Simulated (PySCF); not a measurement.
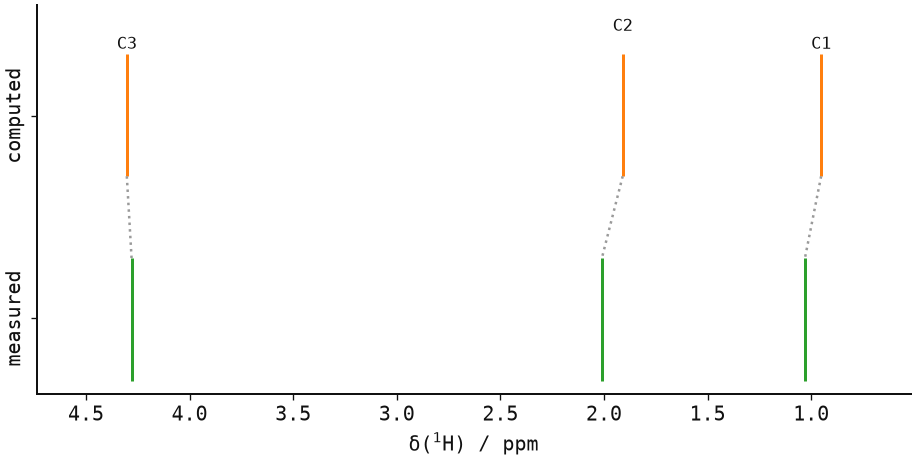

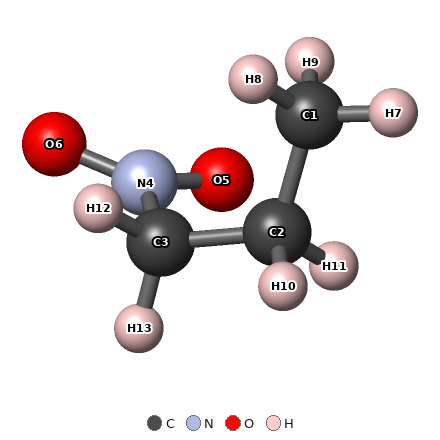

¹H shifts of C₃H₇NO₂, SMILES CCC[N+](=O)[O-] against TMS: GIAO PBE0/pcSseg-1 (IEF-PCM tetrahydrofuran) (PySCF) for one gas-phase conformer (PBE0-D3(BJ)/def2-SVP, like atoms averaged; labels name one atom bearing the H of each set) above, published measurements (solution) below; dotted lines join the same nuclei. Only nuclei with a measured value are shown, one named for each set of like atoms.

How well does the calculation match?

Answer. Mean error −0.05 ppm, mean absolute error 0.07 ppm; the largest is −0.10 ppm, for H on C2.

Give the values.

Answer.
| nucleus | computed | measured |
| --- | --- | --- |
| H on C3 | 4.30 | 4.28 |
| H on C2 | 1.91 | 2.01 |
| H on C1 | 0.95 | 1.03 |

The PBE0/pcSseg-1 NMR shielding run behind this (13 atoms in its input) took 9.5 s on one thread of Intel Xeon Platinum 8375C, with a peak memory of 0.79 GiB. The host was shared, so the time is rough.
